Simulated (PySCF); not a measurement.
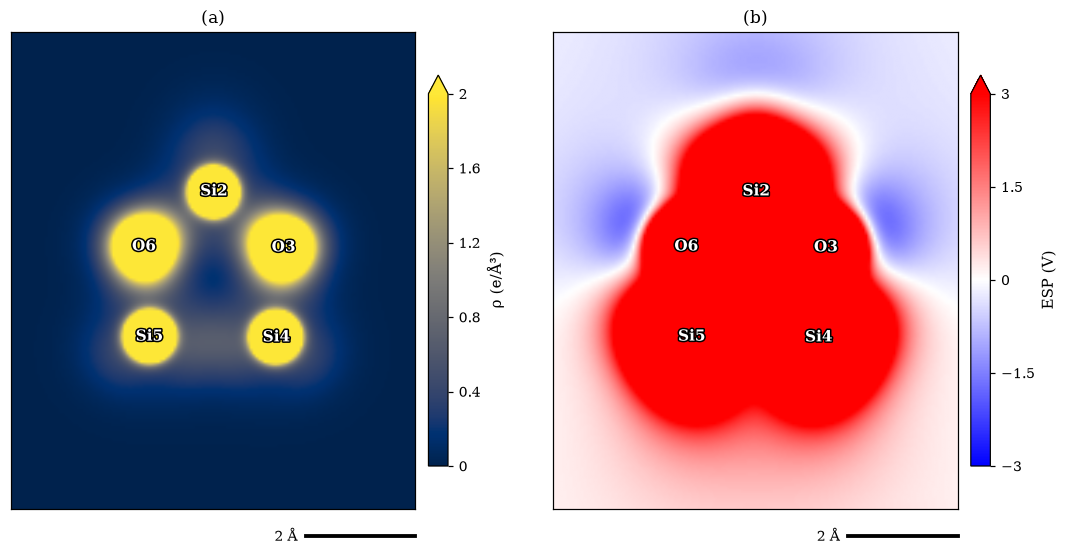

Figure. H$_{6}$O$_{3}$Si$_{3}$. (a) electron density; (b) electrostatic potential on the plane of atoms O3, Si4 and Si5.

Geometry: GFN2-xTB.

These are results of PBE0/pcSseg-1, SCF density, gas phase, non-relativistic (PySCF), not measurements.

```yaml
atoms:
  - { symbol: O, position_ang: [-2.4487, 0.0849, 1.1008] }
  - { symbol: Si, position_ang: [-1.3542, -0.4485, 0.0494] }
  - { symbol: O, position_ang: [-0.0430, -1.0845, 0.7834] }
  - { symbol: Si, position_ang: [1.5112, -0.6632, 0.4381] }
  - { symbol: Si, position_ang: [0.9021, 1.0099, -1.0445] }
  - { symbol: O, position_ang: [-0.7127, 0.7536, -0.8484] }
  - { symbol: H, position_ang: [-2.2291, 0.7457, 1.7536] }
  - { symbol: H, position_ang: [-2.0053, -1.4253, -0.7840] }
  - { symbol: H, position_ang: [2.1195, -1.8919, -0.0788] }
  - { symbol: H, position_ang: [2.0624, -0.3134, 1.7511] }
  - { symbol: H, position_ang: [1.1329, 0.8139, -2.4780] }
  - { symbol: H, position_ang: [1.0662, 2.4180, -0.6687] }
```

Read the bonding off the picture.

Answer.
- The section cuts through Si and O sites.
- Si–O (1.63 Å): ρ is about 1.2 e/Å³ halfway.
- Si–Si (2.32 Å): the density is about 0.67 e/Å³ at the midpoint.
- Outside the dense part of the molecule the potential is most negative (−1.7 V) near O3 and O6.

Timing: the PBE0/pcSseg-1 NMR shielding run behind this (12 atoms in its input) took 21 s on one thread of Arm Neoverse V1, with a peak memory of 0.69 GiB. The host was shared with other jobs, which can slow a run.
